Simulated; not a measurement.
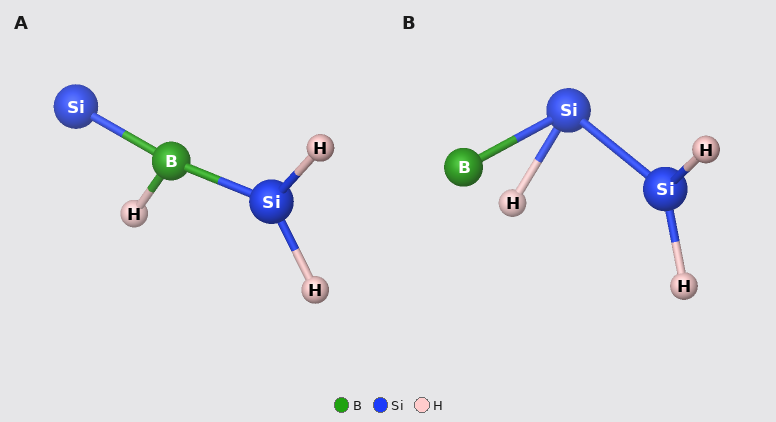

2 stationary structures of one formula. Geometries: PBE-D4/def2-SVP. Electronic energies: PBE-D4/def2-SVP, without zero-point energy. No frequency run is at hand to confirm each as a minimum.

Question: Which structure is the most stable?

Answer: A is lowest; B lies 46.6 kcal/mol above it (C1).

Timing: of two timed runs behind this (inputs of 6 atoms), the shorter took 13 s of wall time and the longer 22 s, on 2 threads of Arm Neoverse N1. The hosts were shared, so the times are rough. The program was a development build.
